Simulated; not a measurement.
**Run report: AgH, single-point calculation**

- system: AgH, SMILES [AgH]
- method: MP2/STO-3G, RHF

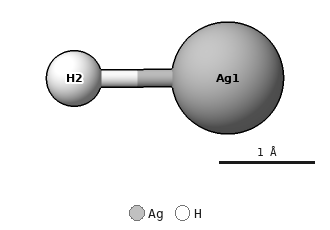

Figure 1. The structure as given in the input (ball-and-stick view, seen on its broad side; atoms are numbered from 1 in the order of the input). Sticks mark near contacts.

## Input
```yaml
crystal:
  periodic: [false, false, false]
  atoms:
    - {symbol: Ag, position_ang: [0.000000, 0.000000, 0.000000]}
    - {symbol: H, position_ang: [0.000000, 0.000000, 1.618100]}
basis:
  gaussian:
    orbitals: STO-3G
scf:
  omitted_lower_state_checks: [cluster_reference, increment]
correlation:
  method: mp2
  frozen_orbitals: {Ag: 14, H: 0}
```

Run on 1 thread of Arm Neoverse V1, 24 GiB of memory available, shared host.

Launched with:
```bash
dft run in.yaml --threads 1 --pin off --max-ram 3480MiB --events-out events.jsonl --progress --plain --runs-dir runs
```

## What the program printed
```
Functional definition: HF
  name "HF"
  exchange = exact_x
  correlation = 0
these checks for a lower state are left out or cut short: cluster_reference, increment
345 factors; integrals over basis functions are off by at most 8.8e-5 eV
mean field evaluation 1: about -140055.4127 eV, gradient 1.6e1 eV
mean field evaluation 2: about -140055.4140 eV, gradient 1.6e1 eV
mean field evaluation 4: about -140058.1596 eV, gradient 4.0e0 eV
mean field evaluation 8: about -140058.4750 eV, gradient 1.5e-3 eV
mean field -140058.47500831 eV, -5147.0540215114 hartree, gradient 3.3e-6 eV, S^2 0.000000; 0 other end points of the search recorded, 0 dependent functions left out; unrestricted orbitals would lower it
14 core orbitals not correlated: weight in the atoms' cores, before any rotation towards them, 1.000 or more for the frozen orbitals, at most 0.000 for the correlated occupied ones
reference -140058.47500831 eV, -5147.0540215114 hartree; 10, 10 occupied and 4, 4 virtual orbitals, 345 factors
second order -1.13957174 eV of doubles, -0.00000000 eV of singles
Total energy: -140059.61458005 eV, -5147.0959000004 hartree
Checks for a lower state left out: cluster_reference, increment
```

## Summary

- outcome: converged
- total energy: −5147.095900 hartree
- SCF energy: −5147.054022 hartree
- MP2 energy: −5147.095900 hartree
- correlation energy: −0.041878 hartree
- basis functions: 28
- SCF solution under orbital rotations: stable within restricted orbitals
- peak memory: 0.082 GiB

Cost: the run behind this (2 atoms in its input) took 0.22 s (wall time) on one thread of Arm Neoverse V1. The machine was shared, so the time is rough. The program was a development build.
